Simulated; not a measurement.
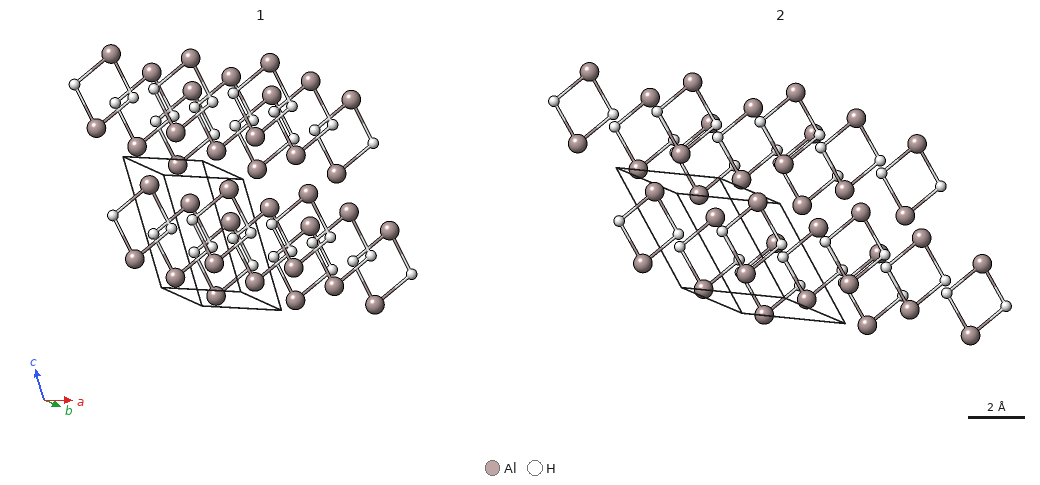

Two geometries of a crystal of AlH (built on the random type), drawn at one scale. One is the start of a relaxation, the other its converged end. A ball-and-stick model of the cell of the calculation, repeated 2 × 2 × 2 with one cell outlined, seen from a free direction.

Computed with DFT PBE, scalar-relativistic, plane waves, PAW. Set-up: plane-wave cutoff 420 eV; k-point mesh 16 × 16 × 10; occupations gaussian; smearing width 0.1 eV; no spin polarisation; cell and atoms relaxed; force threshold 0.01 eV/Å; at most 80 steps.

**Which one is relaxed?**

Structure 2 is the relaxed one. Case: random cell with space group C2/m (No. 12). The energy falls by 46.8 meV per atom in 15 accepted moves (19 points after the start). Largest force component: 0.14 eV/Å at the start, 0.00067 eV/Å at the end. Pressure: 0.18 GPa at the start and 0.01 GPa at the end. The line search rejected the trial step at point 8 of the run, counted from 0. At 3 points the geometry stayed and the basis and grid were re-selected for the new cell (energy shift of 11.7 meV per atom at most each time). The largest moves relative to the cell, 0.41 Å, are those of H atoms. Largest moves by element: H 0.41 Å, Al 0.16 Å. The drawn cell changes as follows: a = b 3.170 → 3.955 Å (+24.8 %), c 4.919 → 4.924 Å (+0.1 %), α 108.1° → 120.9°, β 108.1° → 120.9°, γ 86.6° → 73.8°; the volume changes by +27.2 %. Among the contacts that change: Al–H 1.816 → 1.755 Å, Al–H 1.761 → 1.755 Å. Bond angles that change, for instance: H–Al–H 78.5° → 81.4°, Al–H–Al 101.5° → 98.6°. The space group (tolerance 0.01 Å) goes from C2/m (No. 12) to Fmmm (No. 69). The run took 5.4 min on 1 thread of Arm Neoverse V2 (shared host), peak memory 0.63 GiB.
